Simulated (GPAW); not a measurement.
# Where the electrons go in PdTe₂

PdTe₂ (space group P3̄m1, No. 164), a = 4.097 Å and c = 5.225 Å. Plotted is the PBE density from GPAW (a 450 eV cutoff and 7 × 7 × 5 k-points) minus the superposed densities of free spherical atoms, in a plane that holds the shortest Te–Pd distance. The geometry is the one relaxed with PBE. Red marks more electrons than in the free atoms, blue fewer; grey discs hide the 0.65 Å about each nucleus in or near the plane. Values under −0.18 e/Å³, found near nuclei, share the last colour.

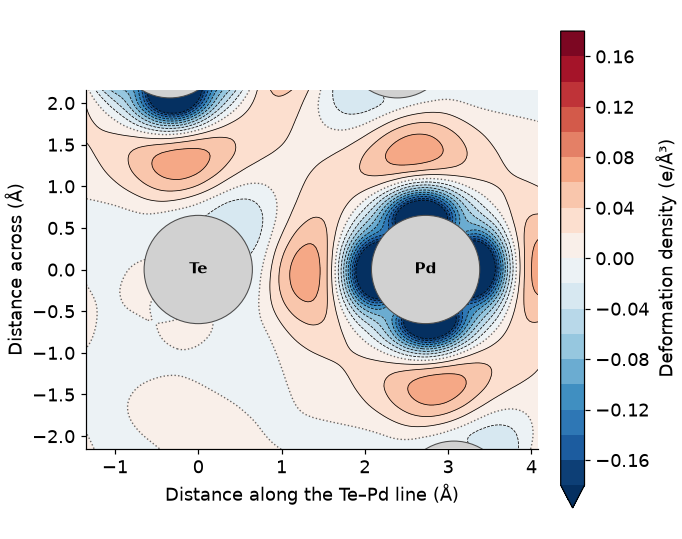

Te and Pd are 2.73 Å apart, and the deformation density between them is highest about halfway, at 0.079 e/Å³.

Values given without a source come from calculations.

Run time: 34 s on 1 thread of Intel Xeon at 2.80GHz (Skylake/Cascade Lake), shared host (GPAW, SCF and density, PBE, Te2Pd, 3 atoms, k-mesh 7×7×5, cutoff 450 eV).
